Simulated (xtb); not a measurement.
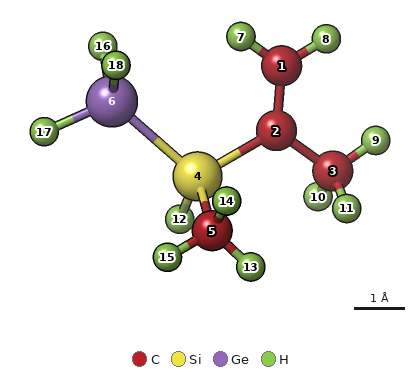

Fig. 1: The structure as given in the input (ball-and-stick view, seen at an oblique angle; atoms are numbered from 1 in the order of the input). Sticks mark near contacts. Bond lengths as drawn: C–C 1.33 to 1.50 Å, C–H 1.08 to 1.09 Å, C–Si 1.89 to 1.90 Å, Ge–H 1.50 Å, Ge–Si 2.35 Å and H–Si 1.48 Å.

## Energy and gradient calculation, with input and output: C4H12GeSi

System: C4H12GeSi.
Method: GFN2-xTB (xtb 6.7.1 later snapshot).

The geometry comes from this level: GFN2-xTB.

### Input (struc.xyz)
```
18

C      0.32638    -2.01856     0.05742
C      0.86619    -0.81997    -0.11301
C      2.23196    -0.65079    -0.70285
Si    -0.06572     0.75972     0.36233
C     -0.54527     1.71130    -1.21617
Ge    -1.99751     0.23412     1.58383
H     -0.65912    -2.14200     0.48576
H      0.83663    -2.93063    -0.21604
H      2.68451    -1.61046    -0.94309
H      2.87800    -0.12239    -0.00381
H      2.17593    -0.05316    -1.61108
H      0.83198     1.61057     1.16728
H      0.32571     1.99449    -1.79942
H     -1.18954     1.10924    -1.85216
H     -1.08507     2.62054    -0.96638
H     -1.83090    -0.74306     2.71051
H     -2.64920     1.40593     2.25868
H     -3.13495    -0.35490     0.79820
```

Command:
```bash
xtb struc.xyz -u 0 --gfn2 --acc 1 --grad > struc.out
```

### What the program printed
```
* xtb version 6.7.1
   ID    Z sym.   atoms
    1    6 C      1-3, 5
    2   14 Si     4
    3   32 Ge     6
    4    1 H      7-18

           -------------------------------------------------
          |                Calculation Setup                |
           -------------------------------------------------

          program call               : xtb struc.xyz -u 0 --gfn2 --acc 1 --grad
          coordinate file            : struc.xyz
          omp threads                :                     1

           -------------------------------------------------
          |                 G F N 2 - x T B                 |
           -------------------------------------------------

      * Hamiltonian:
        H0-scaling (s, p, d)           1.850000    2.230000    2.230000
        zeta-weighting                 0.500000
      * Dispersion:
        s8                             2.700000
        a1                             0.520000
        a2                             5.000000
        s9                             5.000000
      * Repulsion:
        kExp                           1.500000    1.000000
        rExp                           1.000000
      * Coulomb:
        alpha                          2.000000
        third order                    shell-resolved
        anisotropic                    true
        a3                             3.000000
        a5                             4.000000
        cn-shift                       1.200000
        cn-exp                         4.000000
        max-rad                        5.000000

          ...................................................
          :                      SETUP                      :
          :.................................................:
          :  # basis functions                  48          :
          :  # atomic orbitals                  46          :
          :  # shells                           26          :
          :  # electrons                        36          :
          :  max. iterations                   250          :
          :  Hamiltonian                  GFN2-xTB          :
          :  restarted?                      false          :
          :  GBSA solvation                  false          :
          :  PC potential                    false          :
          :  electronic temp.          300.0000000     K    :
          :  accuracy                    1.0000000          :
          :  -> integral cutoff          0.2500000E+02      :
          :  -> integral neglect         0.1000000E-07      :
          :  -> SCF convergence          0.1000000E-05 Eh   :
          :  -> wf. convergence          0.1000000E-03 e    :
          :  Broyden damping             0.4000000          :
          :  net charge                          0          :
          :  unpaired electrons                  0          :
          ...................................................

 iter      E             dE          RMSdq      gap      omega  full diag
   1    -18.3907515 -0.183908E+02  0.539E+00    4.70       0.0  T
   2    -18.4638843 -0.731328E-01  0.450E+00    3.93       1.0  T
   3    -18.5525138 -0.886296E-01  0.190E+00    4.26       1.0  T
   4    -18.5442415  0.827238E-02  0.160E+00    4.00       1.0  T
   5    -18.5548287 -0.105873E-01  0.403E-01    4.11       1.0  T
   6    -18.5559758 -0.114707E-02  0.210E-01    4.14       1.0  T
   7    -18.5561301 -0.154303E-03  0.109E-01    4.11       1.0  T
   8    -18.5561794 -0.493452E-04  0.565E-02    4.12       1.0  T
   9    -18.5561864 -0.700238E-05  0.227E-02    4.12       1.0  T
  10    -18.5561878 -0.136197E-05  0.727E-03    4.12       3.2  T
  11    -18.5561878  0.811605E-08  0.432E-03    4.12       5.5  T
  12    -18.5561878 -0.450867E-07  0.150E-03    4.12      15.7  T
  13    -18.5561878  0.176003E-08  0.902E-04    4.12      26.1  T
  14    -18.5561878 -0.332432E-08  0.197E-04    4.12     119.9  T

   *** convergence criteria satisfied after 14 iterations ***

         #    Occupation            Energy/Eh            Energy/eV
      -------------------------------------------------------------
         1        2.0000           -0.7340544             -19.9746
       ...           ...                  ...                  ...
        12        2.0000           -0.4444768             -12.0948
        13        2.0000           -0.4275938             -11.6354
        14        2.0000           -0.4232484             -11.5172
        15        2.0000           -0.4192745             -11.4090
        16        2.0000           -0.4011330             -10.9154
        17        2.0000           -0.3960102             -10.7760
        18        2.0000           -0.3780158             -10.2863 (HOMO)
        19                         -0.2266957              -6.1687 (LUMO)
        20                         -0.1830206              -4.9802
        21                         -0.1701619              -4.6303
        22                         -0.1585260              -4.3137
        23                         -0.0978929              -2.6638
       ...                                ...                  ...
        46                          1.4083369              38.3228
      -------------------------------------------------------------
                  HL-Gap            0.1513201 Eh            4.1176 eV
             Fermi-level           -0.3023558 Eh           -8.2275 eV

 SCC (total)                   0 d,  0 h,  0 min,  0.017 sec
 SCC setup                      ...        0 min,  0.000 sec (  0.759%)
 Dispersion                     ...        0 min,  0.000 sec (  0.621%)
 classical contributions        ...        0 min,  0.000 sec (  0.129%)
 integral evaluation            ...        0 min,  0.002 sec ( 11.469%)
 iterations                     ...        0 min,  0.010 sec ( 57.840%)
 molecular gradient             ...        0 min,  0.005 sec ( 28.514%)
 printout                       ...        0 min,  0.000 sec (  0.581%)

         :::::::::::::::::::::::::::::::::::::::::::::::::::::
         ::                     SUMMARY                     ::
         :::::::::::::::::::::::::::::::::::::::::::::::::::::
         :: total energy             -18.292805712416 Eh    ::
         :: gradient norm              0.000853995986 Eh/a0 ::
         :: HOMO-LUMO gap              4.117630351156 eV    ::
         ::.................................................::
         :: SCC energy               -18.556118666056 Eh    ::
         :: -> isotropic ES            0.016872379438 Eh    ::
         :: -> anisotropic ES          0.003843551596 Eh    ::
         :: -> anisotropic XC          0.010744256156 Eh    ::
         :: -> dispersion             -0.012913127802 Eh    ::
         :: repulsion energy           0.263312953640 Eh    ::
         :: add. restraining           0.000000000000 Eh    ::
         :: total charge               0.000000000000 e     ::
         :::::::::::::::::::::::::::::::::::::::::::::::::::::

           -------------------------------------------------
          |                Property Printout                |
           -------------------------------------------------

    * Orbital Energies and Occupations

         #    Occupation            Energy/Eh            Energy/eV
      -------------------------------------------------------------
         1        2.0000           -0.7340544             -19.9746
       ...           ...                  ...                  ...
         6        2.0000           -0.5266100             -14.3298
         7        2.0000           -0.4932075             -13.4209
         8        2.0000           -0.4873207             -13.2607
         9        2.0000           -0.4798539             -13.0575
        10        2.0000           -0.4727569             -12.8644
        11        2.0000           -0.4712217             -12.8226
        12        2.0000           -0.4444768             -12.0948
        13        2.0000           -0.4275938             -11.6354
        14        2.0000           -0.4232484             -11.5172
        15        2.0000           -0.4192745             -11.4090
        16        2.0000           -0.4011330             -10.9154
        17        2.0000           -0.3960102             -10.7760
        18        2.0000           -0.3780158             -10.2863 (HOMO)
        19                         -0.2266957              -6.1687 (LUMO)
        20                         -0.1830206              -4.9802
        21                         -0.1701619              -4.6303
        22                         -0.1585260              -4.3137
        23                         -0.0978929              -2.6638
        24                         -0.0779099              -2.1200
        25                         -0.0677081              -1.8424
        26                         -0.0312715              -0.8509
        27                         -0.0143256              -0.3898
        28                          0.0782837               2.1302
        29                          0.0832317               2.2648
       ...                                ...                  ...
        46                          1.4083369              38.3228
      -------------------------------------------------------------
                  HL-Gap            0.1513201 Eh            4.1176 eV
             Fermi-level           -0.3023558 Eh           -8.2275 eV

     #   Z          covCN         q      C6AA      α(0)
     1   6          2.862    -0.091    30.290     9.021
     2   6          2.833    -0.091    30.279     9.017
     3   6          3.768    -0.106    22.568     6.770
     4  14          3.632     0.450    98.934    19.081
     5   6          3.649    -0.201    24.844     7.161
     6  32          3.746     0.021   171.463    23.505
     7   1          0.925     0.035     2.522     2.484
     8   1          0.926     0.032     2.552     2.498
     9   1          0.925     0.040     2.447     2.446
    10   1          0.925     0.037     2.492     2.468
    11   1          0.925     0.036     2.505     2.475
    12   1          0.915    -0.091     5.260     3.587
    13   1          0.925     0.029     2.600     2.522
    14   1          0.925     0.037     2.495     2.470
    15   1          0.925     0.031     2.570     2.507
    16   1          0.938    -0.055     4.214     3.210
    17   1          0.938    -0.057     4.252     3.224
    18   1          0.937    -0.056     4.229     3.215

 Mol. C6AA /au·bohr⁶  :       4178.386183
 Mol. C8AA /au·bohr⁸  :     154346.959260
 Mol. α(0) /au        :        107.662032

Wiberg/Mayer (AO) data.
largest (>0.10) Wiberg bond orders for each atom

 ---------------------------------------------------------------------------
     #   Z sym  total        # sym  WBO       # sym  WBO       # sym  WBO
 ---------------------------------------------------------------------------
     1   6      3.992 --     2      1.948     8      0.970     7      0.962
     2   6      3.969 --     1      1.948     3      1.040     4      0.873
     3   6      3.996 --     2      1.040     9      0.981    10      0.976
                            11      0.976
     4  14      3.587 --     5      0.910     2      0.873    12      0.870
                             6      0.728
     5   6      3.980 --    13      0.989    15      0.987    14      0.982
                             4      0.910
     6  32      3.561 --    17      0.890    16      0.887    18      0.886
                             4      0.728
     7   1      0.999 --     1      0.962
     8   1      0.999 --     1      0.970
     9   1      0.997 --     3      0.981
    10   1      0.999 --     3      0.976
    11   1      0.999 --     3      0.976
    12   1      0.992 --     4      0.870
    13   1      0.999 --     5      0.989
    14   1      0.999 --     5      0.982
    15   1      0.999 --     5      0.987
    16   1      0.996 --     6      0.887
    17   1      0.996 --     6      0.890
    18   1      0.997 --     6      0.886
 ---------------------------------------------------------------------------

Topologies differ in total number of bonds
Writing topology from bond orders to xtbtopo.mol

molecular dipole:
                 x           y           z       tot (Debye)
 q only:        0.507       0.202      -0.269
   full:        0.636       0.179      -0.559       2.201
molecular quadrupole (traceless):
                xx          xy          yy          xz          yz          zz
 q only:       -1.390       0.252       1.843       2.555       0.374      -0.453
  q+dip:       -2.646      -0.374       4.119       3.686       0.381      -1.474
   full:       -2.251      -0.679       3.078       3.394      -0.103      -0.826

           -------------------------------------------------
          | TOTAL ENERGY              -18.292805712416 Eh   |
          | GRADIENT NORM               0.000853995986 Eh/α |
          | HOMO-LUMO GAP               4.117630351156 eV   |
           -------------------------------------------------

------------------------------------------------------------------------
------------------------------------------------------------------------
 total:
 *  cpu-time:     0 d,  0 h,  0 min,  0.029 sec
 * ratio c/w:     1.000 speedup
 SCF:
 *  cpu-time:     0 d,  0 h,  0 min,  0.017 sec
 * ratio c/w:     0.999 speedup
```

### Standard error
```
normal termination of xtb
```

### Key numbers

| quantity | value |
| --- | --- |
| outcome | converged |
| electrons treated | 36 |
| total energy | −18.292806 hartree |
| dispersion energy | −0.012913 hartree |
| basis functions | 48 |
| largest force | 0.024 eV/Å |
| HOMO | −10.29 eV |
| LUMO | −6.17 eV |
| dipole moment | 2.20 D |
| hardware | 1 thread of Arm Neoverse N1, 16 GiB of memory available, shared host |
| peak memory | 0.081 GiB |
